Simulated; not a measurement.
# GeCl2 (model cell, started as CdI2 type): following an unstable mode, part 2 of 2

Which phase does GeCl2 (model cell, started as CdI2 type) fall into along its unstable mode, and how much energy does it gain?

DFT PBEsol, scalar-relativistic, plane waves, PAW.

So far, highest frequency on the path or at a solved wavevector (cm⁻¹): step 2 (response at finite wavevector) 259. Also lowest frequency on the path (cm⁻¹): step 2 -88.9.

The structure was built from a prototype and need not be the compound's stable phase.

### Step 5. Energy along the mode, all amplitudes (two of the runs are shown above)

An imaginary frequency means negative curvature, so the energy should fall and then rise again as anharmonic terms take over.

This step gave:

```yaml
depth_at_the_lowest_point_sampled: 7.692 meV/atom
largest_atomic_shift_at_that_point: 0.22 Å
```

The energy from the parent by largest atomic shift:

```csv
largest atomic shift (Å),energy from the parent (meV/atom)
0.000,0
0.040,-0.463
0.080,-1.76
0.140,-4.65
0.220,-7.69
0.320,-2.32
0.450,41.5
```

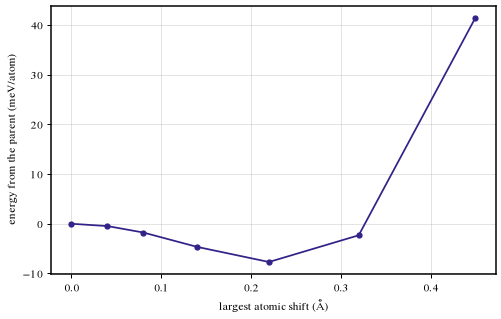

Energy from the parent, plotted against largest atomic shift.

Displacement at unit largest shift by atom:

```csv
atom,x (Å),y (Å),z (Å),size
Ge1,0.00,0.00,-0.29,0.29
Ge2,0.00,0.00,0.00,0.00
Ge3,0.00,0.00,0.29,0.29
Cl4,-0.50,0.87,0.00,1.00
Cl5,1.00,0.00,0.00,1.00
Cl6,-0.50,-0.87,0.00,1.00
Cl7,-1.00,0.00,0.00,1.00
Cl8,0.50,-0.87,0.00,1.00
Cl9,0.50,0.87,0.00,1.00
```

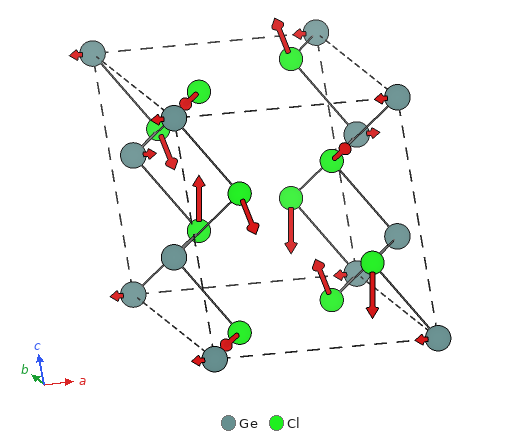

Displacement at unit largest shift as arrows, the longest 1 Å. Some periodic images of atoms are drawn too.

The lowest of the steps tried is at 0.22 Å, 7.69 meV/atom below the parent; the bottom of the well need not coincide with a step.

### Step 6. Relaxing from the distorted cell

Starting from the lowest point found, all atoms and the cell are let go, so that strain and other modes of the same symmetry can join in.

input.yaml

```yaml
crystal:
  lattice:
    - [0.0, 0.0, -6.293730571]
    - [0.0, -6.6718754365, 0.0]
    - [-5.7780136189, -3.3359377183, 0.0]
  atoms:
    - { symbol: Ge, position: [1.0102947312, 0.6666669577, 0.6666663756] }
    - { symbol: Ge, position: [0.999999751, 0.3333333333, 0.3333333333] }
    - { symbol: Ge, position: [0.9897047709, 0.999999709, 1.000000291] }
    - { symbol: Cl, position: [0.7668500853, 0.2952589065, 0.6857034091] }
    - { symbol: Cl, position: [0.766850072, 1.0190360518, 0.2952589064] }
    - { symbol: Cl, position: [0.7668500786, 0.6857057323, 1.0190363032] }
    - { symbol: Cl, position: [0.233149928, 0.6476299242, 0.3714077602] }
    - { symbol: Cl, position: [0.2331499147, 0.3714077602, -0.0190381236] }
    - { symbol: Cl, position: [0.2331499214, -0.019038375, 0.6476296728] }
kpoints:
  mp_grid: { grid: [4, 6, 6] }
hamiltonian:
  xc: pbesol
scf:
  occupations: { method: fixed }
output:
  forces: true
  stress: true
  eigenvalues: true
  write_density: true
  write_potential: true
  elf: true
  volumetric_format: npy
relax:
  adjacent_minimum: "off"
  f_tol: 0.002
  max_steps: 120
  cell: { stress_tol: 0.03 }
```

Run with:

```console
$ dft run input.yaml --threads 4 --pin off --max-ram 7168MiB --backend cpu --events-out ev --progress --plain --runs-dir out
```

Numbers of over 12 decimals in the logs are rounded to 6 here.

What it wrote:

```text
[...]
Crystal: 9 atoms, lattice volume = 242.624 Å³
Basis set: ecut = 420 eV, 4725 PW (Γ), exchange–correlation on 90×90×90 points (8 copies of the dense FFT grid, shifted against one another)
Bands: 51, of which v1, the nominal top of the filled ones, is band 42 counted from 1 (41 counted from 0)
Symmetry: 6 space group operations
[...]
k-points: 30 of 144
[...]
SCF iter   1: F=—  HF=-19132.195183 eV  |F-HF|=—  |Δ(HF+E_count)|=         —  Δρ=3.91e-3  dr2=6.74e-2  ethr=1.77e-3  ⟨swp⟩=5.0  Hψ=5077  notcnv=0  defer=192
[...]
SCF iter   7: F=-19132.176838 eV  HF=-19132.176838 eV  |F-HF|=6.23e-8  |Δ(HF+E_count)|=   7.96e-7  Δρ=4.08e-6  dr2=7.37e-8  ethr=1.19e-10  ⟨swp⟩=14.5  Hψ=11840  notcnv=0
SCF 1 converged in 7 iterations: F = -19132.176838 eV  dr2 = 7.37e-8
[...]
relax step   1: F+E_penalty+E_count = -19132.17683782 eV  Δ(F+E_penalty+E_count) = +0.000e0 eV  max|allowed force component| = 1.379e-1 eV/Å  Δτ_max = 0.0000 Å  P = +0.772 GPa  Ω = 242.624 Å³  (7 SCF iters, dr2 threshold 1.00e-7 eV, accepted)
Crystal: 9 atoms, lattice volume = 250.206 Å³
Basis set: ecut = 420 eV, 4917 PW (Γ), exchange–correlation on 90×90×90 points (8 copies of the dense FFT grid, shifted against one another)
[...]
iter 1 solved again at ethr=5.38e-5 eV; its pass at ethr=3.10e-3 eV (dr2=4.52e-2 eV) is discarded
[...]
SCF iter   7: F=-19132.228227 eV  HF=-19132.228227 eV  |F-HF|=2.58e-7  |Δ(HF+E_count)|=   2.93e-6  Δρ=7.98e-6  dr2=2.42e-7  ethr=1.07e-9  ⟨swp⟩=14.1  Hψ=13725  notcnv=0
SCF 2 converged in 7 iterations: F = -19132.228227 eV  dr2 = 2.42e-7
[...]
relax step   2: F+E_penalty+E_count = -19132.22822710 eV  Δ(F+E_penalty+E_count) = -5.139e-2 eV  max|allowed force component| = 1.088e-1 eV/Å  Δτ_max = 0.0783 Å  P = -0.241 GPa  Ω = 250.206 Å³  energy of the carried Pulay correction = -3.929e-4 eV  (7 SCF iters, dr2 threshold 9.00e-7 eV, accepted)
Crystal: 9 atoms, lattice volume = 254.177 Å³
Basis set: ecut = 420 eV, 4965 PW (Γ), exchange–correlation on 90×90×90 points (8 copies of the dense FFT grid, shifted against one another)
[...]
SCF iter   7: F=-19132.238794 eV  HF=-19132.238794 eV  |F-HF|=9.25e-8  |Δ(HF+E_count)|=   1.01e-6  Δρ=3.67e-6  dr2=8.05e-8  ethr=8.80e-10  ⟨swp⟩=9.0  Hψ=11027  notcnv=0
SCF 3 converged in 7 iterations: F = -19132.238794 eV  dr2 = 8.05e-8
relax step   3: F+E_penalty+E_count = -19132.23879433 eV  Δ(F+E_penalty+E_count) = -1.057e-2 eV  max|allowed force component| = 2.586e-1 eV/Å  Δτ_max = 0.1260 Å  P = -0.327 GPa  Ω = 254.177 Å³  energy of the carried Pulay correction = -5.939e-4 eV  (7 SCF iters, dr2 threshold 7.39e-7 eV, accepted)
[...]
relax step   4: F+E_penalty+E_count = -19132.24762970 eV  Δ(F+E_penalty+E_count) = -8.835e-3 eV  max|allowed force component| = 1.417e-1 eV/Å  Δτ_max = 0.0481 Å  P = -0.143 GPa  Ω = 253.319 Å³  energy of the carried Pulay correction = -5.507e-4 eV  (6 SCF iters, dr2 threshold 9.00e-7 eV, accepted)
[...]
relax step   5: F+E_penalty+E_count = -19132.25416817 eV  Δ(F+E_penalty+E_count) = -6.538e-3 eV  max|allowed force component| = 9.020e-2 eV/Å  Δτ_max = 0.0278 Å  P = -0.107 GPa  Ω = 252.372 Å³  energy of the carried Pulay correction = -5.029e-4 eV  (5 SCF iters, dr2 threshold 9.00e-7 eV, accepted)
[...]
relax step   6: F+E_penalty+E_count = -19132.26149771 eV  Δ(F+E_penalty+E_count) = -7.330e-3 eV  max|allowed force component| = 7.108e-2 eV/Å  Δτ_max = 0.0499 Å  P = +0.205 GPa  Ω = 252.581 Å³  energy of the carried Pulay correction = -5.135e-4 eV  (7 SCF iters, dr2 threshold 5.08e-7 eV, accepted)
[...]
relax step   7: F+E_penalty+E_count = -19132.26272495 eV  Δ(F+E_penalty+E_count) = -1.227e-3 eV  max|allowed force component| = 1.306e-2 eV/Å  Δτ_max = 0.0086 Å  P = -0.022 GPa  Ω = 253.137 Å³  energy of the carried Pulay correction = -5.416e-4 eV  (5 SCF iters, dr2 threshold 3.16e-7 eV, accepted)
[...]
relax step   8: F+E_penalty+E_count = -19132.26293521 eV  Δ(F+E_penalty+E_count) = -2.103e-4 eV  max|allowed force component| = 4.743e-3 eV/Å  Δτ_max = 0.0030 Å  P = -0.009 GPa  Ω = 252.419 Å³  energy of the carried Pulay correction = -5.053e-4 eV  (6 SCF iters, dr2 threshold 1.07e-8 eV, accepted)
[...]
relax step   9: F+E_penalty+E_count = -19132.26302268 eV  Δ(F+E_penalty+E_count) = -8.746e-5 eV  max|allowed force component| = 9.633e-4 eV/Å  Δτ_max = 0.0042 Å  P = +0.002 GPa  Ω = 251.677 Å³  energy of the carried Pulay correction = -4.677e-4 eV  (7 SCF iters, dr2 threshold 1.41e-9 eV, accepted)
Basis set: ecut = 420 eV, 4941 PW (Γ), exchange–correlation on 90×96×96 points (8 copies of the dense FFT grid, shifted against one another)
[...]
SCF iter   8: F=-19132.263558 eV  HF=-19132.263558 eV  |F-HF|=1.46e-11  |Δ(HF+E_count)|=  8.40e-10  Δρ=7.30e-8  dr2=1.09e-11  ethr=1.00e-12  ⟨swp⟩=10.6  Hψ=8844  notcnv=0
SCF 10 converged in 8 iterations: F = -19132.263558 eV  dr2 = 1.09e-11
relax step  10: F+E_penalty+E_count = -19132.26355832 eV  Δ(F+E_penalty+E_count) = -5.356e-4 eV  max|allowed force component| = 9.294e-4 eV/Å  Δτ_max = 0.0000 Å  P = +0.005 GPa  Ω = 251.677 Å³  stress off target by 5.17e-3 GPa  SCF on the basis re-selected at this cell (its energy is not comparable with the rows above)  (8 SCF iters)
basis re-selected at this cell: Δ(F+E_penalty+E_count) = -5.356e-4 eV, ΔP = +0.002 GPa vs the last step (what re-selecting the basis moved, of the pressure what is left beyond the Pulay correction that the steps carried, after the strain that the cell walked since its last selection, with what the two solves' SCF thresholds leave and, on support functions, any second-order correction that the steps lacked; it is no measure of the basis error at this ecutwfc). The dense FFT grid was sized anew with the basis: this SCF ran on 45×48×48 points, the steps before it on 45×45×45, so part of this shift can come from that change (see relax.cell in the input reference). [rest of the remark cut]
SCF converged after 8 iterations
Free energy (F): -19132.263558 eV
[...]
Internal energy: -19132.263558 eV  (E = F + TS)
E sigma→0 (E₀):  -19132.263558 eV
Fermi energy:    2.264299 eV
[...]
--- Forces (eV/Å), atoms counted from 1 ---
  atom   1  Ge     0.00000000    -0.00000000     0.00038607
  atom   2  Ge    -0.00000000     0.00000000    -0.00000000
  atom   3  Ge    -0.00000000     0.00000000    -0.00038607
  atom   4  Cl    -0.00081379    -0.00044928     0.00091239
  atom   5  Cl     0.00001781     0.00092941     0.00091239
  atom   6  Cl     0.00079599    -0.00048012     0.00091239
  atom   7  Cl    -0.00001781    -0.00092941    -0.00091239
  atom   8  Cl     0.00081379     0.00044928    -0.00091239
  atom   9  Cl    -0.00079599     0.00048012    -0.00091239
  max |Σ_I F_I| component: 2.33e-18 eV/Å
--- Stress (GPa, compression-positive) ---
        0.005168      -0.000000       0.000000
        0.000000       0.005168      -0.000000
        0.000000      -0.000000       0.003230
  P = ⅓ Tr σ = 0.0045 GPa (0.045 kbar)
--- Band table (eV; the first three rows and the last of 30) ---
  k-point 0: bands = [... 38 lower, 0.6338, 1.2602, 2.0311, 2.0929, 5.0897, 6.4095, 6.4095, 7.1002, ... 5 higher]
  k-point 1: bands = [... 38 lower, 0.6985, 1.6374, 2.0042, 2.0743, 5.3207, 6.2453, 6.4692, 6.8396, ... 5 higher]
  k-point 2: bands = [... 38 lower, 0.7677, 1.8324, 1.9584, 2.1502, 5.7728, 6.1026, 6.3775, 6.5822, ... 5 higher]
  k-point 29: bands = [... 38 lower, 0.6540, 1.7499, 1.7499, 2.0981, 5.8252, 6.1828, 6.1828, 6.9942, ... 5 higher]
--- Relaxed structure (9 steps of the walk, 9 accepted, 1 SCFs on fresh bases) ---
  F+E_penalty+E_count = -19132.26355832 eV   max|allowed force component| = 9.294e-4 eV/Å   (the final SCF, on the basis selected at the relaxed cell)
  cell:  # Å, volume = 251.6774 Å³
    - [0, 0, -6.166041]
    - [2.970425187982161e-11, -6.865206, 0]
    - [-5.945443, -3.432603, 0]
  atoms:
    - { symbol: Ge, position: [1.000869, 0.666667, 0.666667] }
    - { symbol: Ge, position: [1.000000, 0.333333, 0.333333] }
    - { symbol: Ge, position: [0.999131, 1.000000, 1.000000] }
    - { symbol: Cl, position: [0.769472, 0.263058, 0.691452] }
    - { symbol: Cl, position: [0.769472, 1.045491, 0.263058] }
    - { symbol: Cl, position: [0.769472, 0.691452, 1.045491] }
    - { symbol: Cl, position: [0.230528, 0.621176, 0.403609] }
    - { symbol: Cl, position: [0.230528, 0.403609, -0.024785] }
    - { symbol: Cl, position: [0.230528, -0.024785, 0.621176] }
```

Elapsed: 71 s, on 4 threads of Arm Neoverse V1, shared host; peak memory 0.82 GiB; 4.6 min of CPU time.

Step by step:

```csv
step,energy less that of the first step (eV),largest force component (eV/Å),pressure (GPa),volume (Å³)
1,0.0000,0.1379,0.77,242.62
2,-0.0514,0.1088,-0.24,250.21
3,-0.0620,0.2586,-0.33,254.18
4,-0.0708,0.1417,-0.14,253.32
5,-0.0773,0.0902,-0.11,252.37
6,-0.0847,0.0711,0.21,252.58
7,-0.0859,0.0131,-0.02,253.14
8,-0.0861,0.0047,-0.01,252.42
9,-0.0862,0.0010,0.00,251.68
10*,-0.0867,0.0009,0.00,251.68
```

Relaxation steps marked * repeat the geometry before them on a plane-wave basis chosen anew for their cell, so energy and pressure can jump there.

The run keeps the 6 symmetry operations that it works with, so distortions that break them were not tested.

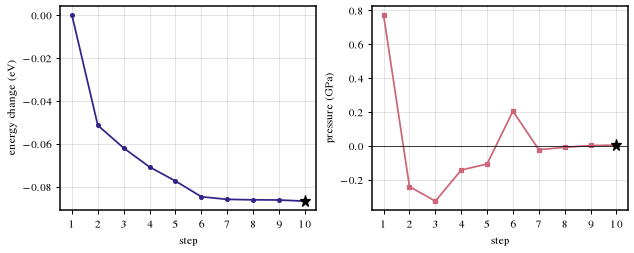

Energy and pressure along the relaxation. Stars mark steps on a basis chosen anew.

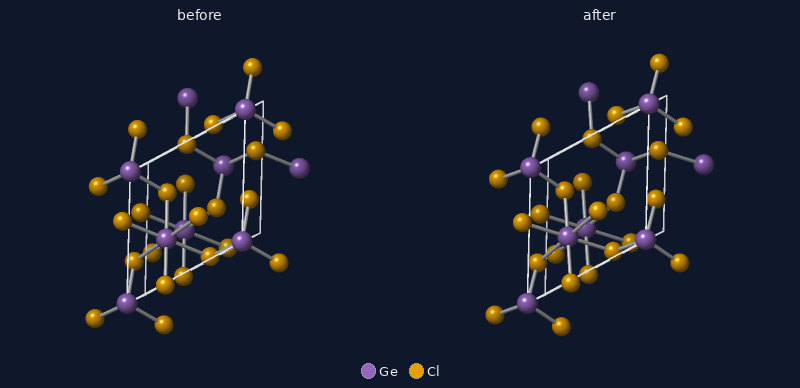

Before and after, at one scale.

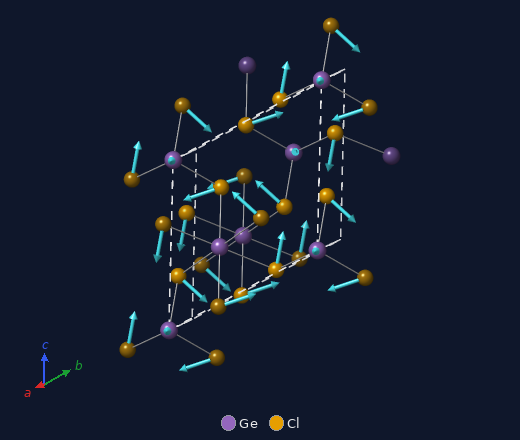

Displacements in the relaxation, exaggerated, measured against the changing cell; the longest in the cell stands for 0.20 Å. Some periodic images of atoms are drawn too.

```csv
cell as run,before,after,change
a (Å),6.294,6.166,-2.0 %
b (Å),6.672,6.865,+2.9 %
c (Å),6.672,6.865,+2.9 %
volume (Å³/atom),26.96,27.96,+3.7 %
```

The atoms that moved most (Å, as changes of fractional coordinates times the final cell):

```csv
atom,dx,dy,dz,length
Cl5,0.191,-0.071,-0.016,0.205
Cl8,0.034,-0.201,0.016,0.205
Cl7,-0.191,0.071,0.016,0.205
Cl4,-0.034,0.201,-0.016,0.205
Cl9,0.157,0.130,0.016,0.205
Cl6,-0.157,-0.130,-0.016,0.205
Ge3,0.000,0.000,-0.058,0.058
Ge1,0.000,0.000,0.058,0.058
```

The relaxed structure:

```
Ge Cl
1.0
     0.00000    0.00000   -6.16604
     0.00000   -6.86521    0.00000
    -5.94544   -3.43260    0.00000
Ge Cl
3 6
Direct
  0.00087 0.66667 0.66667
  0.00000 0.33333 0.33333
  0.99913 0.00000 0.00000
  0.76947 0.26306 0.69145
  0.76947 0.04549 0.26306
  0.76947 0.69145 0.04549
  0.23053 0.62118 0.40361
  0.23053 0.40361 0.97521
  0.23053 0.97521 0.62118
```

Numbers from this step:

- pressure: 0.004522 GPa
- gap on the k-mesh: 2.676 eV
- volume per atom: 27.96 Å³

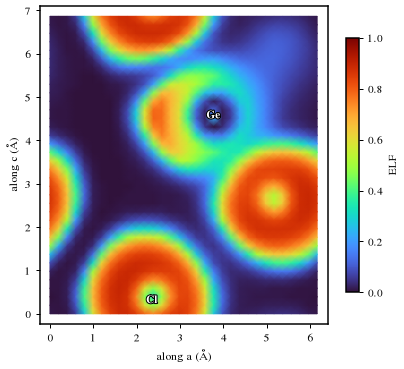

ELF in the ac plane at fractional y = 0.667, with atoms of Ge and Cl within 0.2 Å of it. It is the smooth field of the valence electrons, not physical close to the nuclei. The map starts off the cell's origin, so that atoms lie inside it.

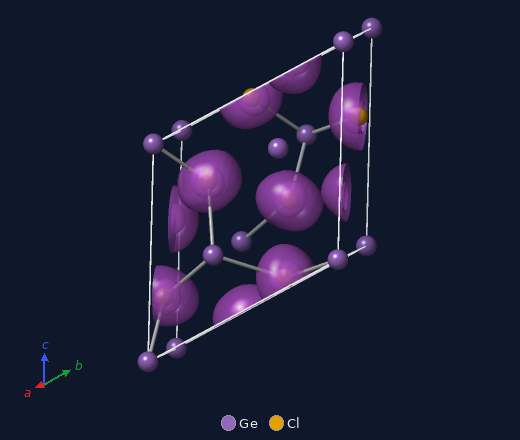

Surface of ELF = 0.82. Bonds to atoms that aren't drawn are left out.

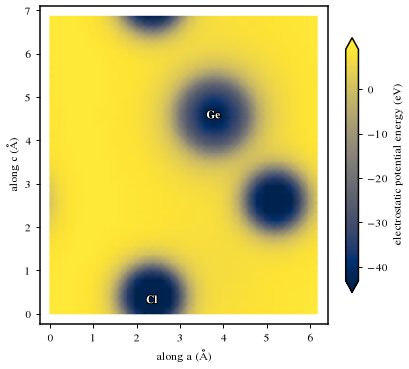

Electrostatic potential energy in the ac plane at fractional y = 0.667, with atoms of Ge and Cl within 0.2 Å of it. With pseudopotentials it is smooth inside the atoms' cores, unlike the true potential. The map starts off the cell's origin, so that atoms lie inside it.

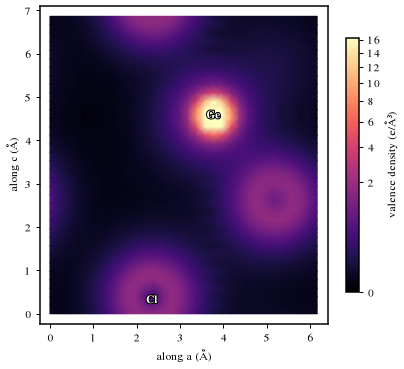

Valence density in the ac plane at fractional y = 0.667, with atoms of Ge and Cl within 0.2 Å of it. It is the smooth field of the valence electrons, not physical close to the nuclei. The map starts off the cell's origin, so that atoms lie inside it. The colour scale is stretched toward low values.

The distorted start has space group P-3; the relaxation ends in P-3.

### Step 7. Results

| Quantity | Value |
| --- | --- |
| unstable mode of the parent | q = (0.333, 0.333, 0), 80i cm⁻¹ |
| depth at the lowest point sampled | 7.69 meV/atom |
| largest atomic shift at that point | 0.22 Å |
| space group reached (within 0.01 Å) | P-3 |
| energy gained over the parent (first relaxation, on the mesh of the frozen mode) | 17.3 meV/atom |
| volume per atom, phase reached | 28.0 Å³ |
| gap on the k-mesh, phase reached | 2.68 eV |

Along this mode the structure falls into P-3, 17.3 meV/atom below the parent. At the parent's cell the well is 7.692 meV/atom deep on the steps tried, with its lowest point at a shift of 0.22 Å. Relaxing atoms and cell changes the gain by +9.64 meV/atom against the lowest step (energies at zero smearing). The modes of the phase reached were not computed on this path. Of the 2 patterns followed to their end from this parent, this one reaches the lowest energy. Each path keeps the symmetry of its pattern, so a lower phase may lie along a pattern not tried. The program warns that the interpolation holds no quadrupole term, so branches close to Γ can be off in this crystal. The starting cell was built on a prototype and not taken from a measurement, so the phase need not exist.

[Logs are printed without paths, hosts, clocks, repeated set-up lines and the standing remarks that a program may print on its own settings, such as how far it seeks lower states.]

[Hosts, paths, dates, database ids (printed as entryN), source tags and the programs' standing remarks are cut or masked in the printed files.]
